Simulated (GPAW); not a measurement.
# Which band structure is which?

SnTe and PbTe in single layers of one structure, both computed with PBE in GPAW. They differ in one element alone, Sn and Pb, which stand in one column of the periodic table. Each panel has its zero at its own valence-band top.

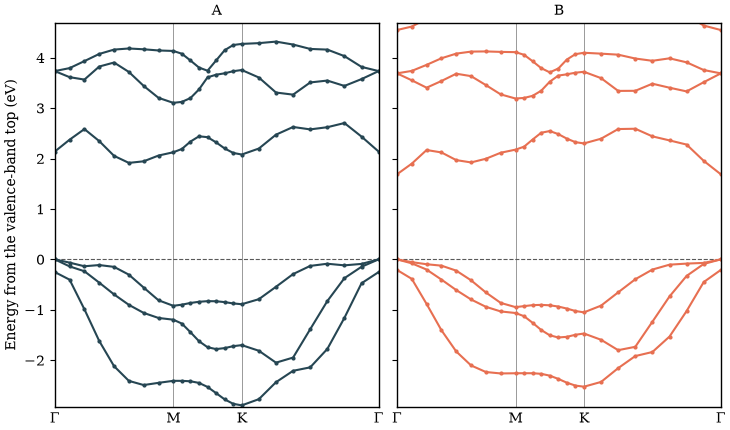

**Which panel shows which compound? The gap falls down the column in these runs.**

A is SnTe and B is PbTe.

| compound | a (Å) | gap on the path (eV) | kind | valence top | conduction bottom |
| --- | --- | --- | --- | --- | --- |
| SnTe | 4.18 | 1.91 | indirect | Γ | between M and Γ (about 38 % of the way from M) |
| PbTe | 4.34 | 1.69 | direct | Γ | Γ |

SnTe is indirect and PbTe is direct. Spin–orbit coupling is left out, which matters most for the heaviest of them.

Wall times in the study that this comes from, which may hold more runs than are used here (GPAW, PBE, 2 atoms, cutoff 450 eV), on shared hosts:

| run | formula | k-mesh | hardware | wall time |
| --- | --- | --- | --- | --- |
| SCF | SnTe | 9×9×1 | 8 MPI ranks of Arm Neoverse V1 | 5.7 s |
| bands | SnTe | – | 8 MPI ranks of Arm Neoverse V1 | 8.1 s |
| SCF | TePb | 9×9×1 | 8 MPI ranks of Intel Xeon Platinum 8259CL at 2.50GHz (Skylake/Cascade Lake) | 9.4 s |
| bands | TePb | – | 8 MPI ranks of Intel Xeon Platinum 8259CL at 2.50GHz (Skylake/Cascade Lake) | 11 s |

Each time is that of one step. Some steps read the files of earlier runs, which need not all be listed here.
